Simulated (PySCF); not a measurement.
## Electronic structure of C5H10O2Si in real space

```xyz
18

O     3.2651   -1.1610    0.5620
C     2.2882   -0.6640    0.0651
O     2.3667    0.1304   -1.0231
Si    0.4746   -0.8314    0.7003
C    -0.7407   -1.0859   -0.7327
C    -1.7499    0.0629   -0.5565
C    -1.0138    1.2887   -0.0076
C    -0.1995    0.8596    1.2233
H     3.3091    0.1863   -1.2606
H     0.4978   -1.8783    1.7607
H    -0.1816   -0.9657   -1.6756
H    -1.2154   -2.0778   -0.7602
H    -2.5289   -0.2394    0.1660
H    -2.2726    0.2958   -1.4983
H    -1.7121    2.1090    0.2257
H    -0.3244    1.6689   -0.7819
H     0.5696    1.5915    1.5108
H    -0.8602    0.7232    2.0971
```

Geometry: PBE0-D3(BJ)/def2-SVP.

These are results of PBE0/pcSseg-1, SCF density, gas phase, non-relativistic (PySCF 2.14.0), not measurements.

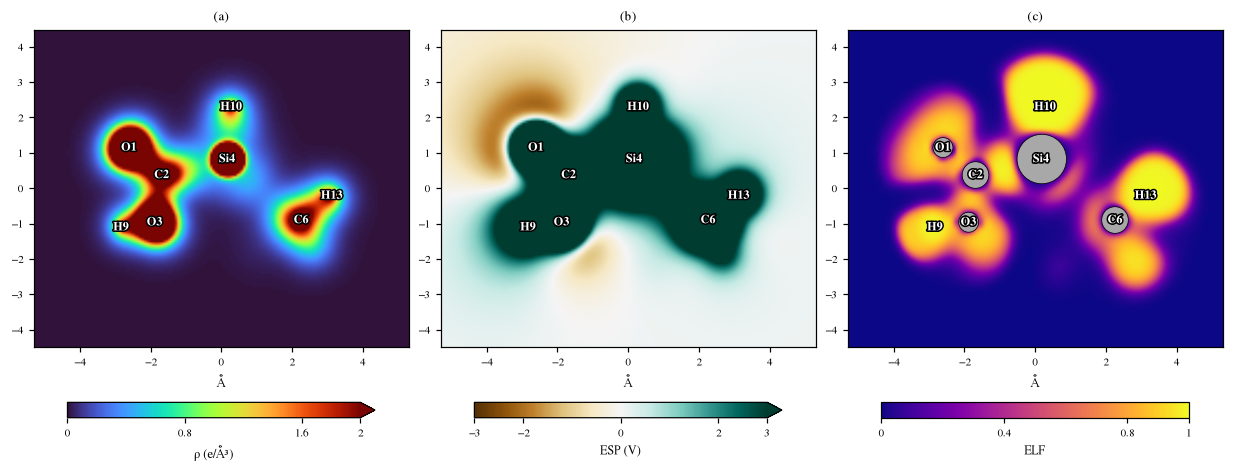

Figure 1. (a) electron density; (b) electrostatic potential; (c) ELF on the plane of atoms C2, O3 and H9. Grey discs cover the atomic cores in the ELF map.

Interpret the plot.

Answer. Atoms in the plane: O, C, Si and H.
C–O (1.20 Å): the density is about 3.3 e/Å³ at the midpoint; the ELF peaks at about 0.85 between the atoms: a multiple bond.
O–H (0.97 Å): the density is about 3.7 e/Å³ at the midpoint; the ELF climbs to about 1 towards the hydrogen, as it does in any bond to H; an ordinary covalent bond to hydrogen.
C–O (1.35 Å): ρ at the midpoint is about 2.4 e/Å³, with its minimum of 2 e/Å³ about 0.5 Å from C; the ELF peaks at about 0.90 between the atoms, as expected for a shared but strongly polarised pair.
C–H (1.10 Å): ρ is about 1.9 e/Å³ halfway; the ELF climbs to about 1 towards the hydrogen: an ordinary covalent bond to hydrogen.
Si–H (1.49 Å): ρ at the midpoint is about 0.78 e/Å³; the ELF climbs to about 1 towards the hydrogen.
The ELF also peaks beside O3 and O1, away from the bonds: lone-pair regions.
In this plane, outside the dense part of the molecule, the potential is most negative (−2.1 V) near O1.

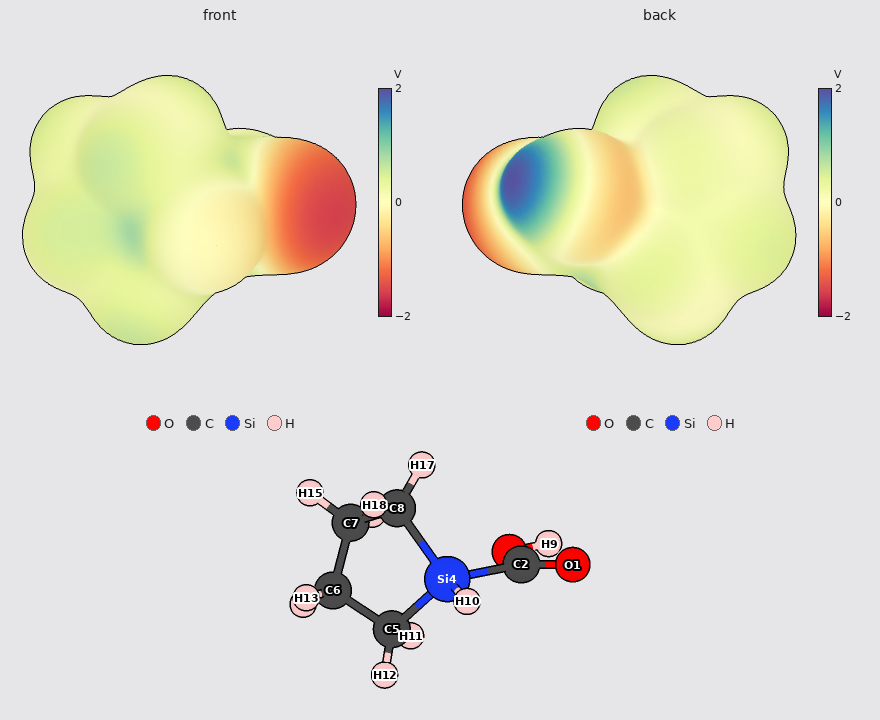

Figure 2. The molecular electrostatic potential painted on the density surface at 0.001 e/bohr³, seen from the front and from behind; the colour scale runs from red (negative) to blue (positive). The bare structure is drawn below in the same view.

Describe the electrostatic potential map.

Answer. The most negative region (about −1.5 V, or −35 kcal/mol for a unit charge) lies over O1, the most positive (about +1.9 V, or +44 kcal/mol for a unit charge) over H9. O1 is a likely acceptor of a hydrogen bond.

The PBE0/pcSseg-1 NMR shielding run behind this (18 atoms in its input) needed 72 s on one thread of Arm Neoverse N1, with a peak memory of 1 GiB. The host was shared with other jobs, which can slow a run.
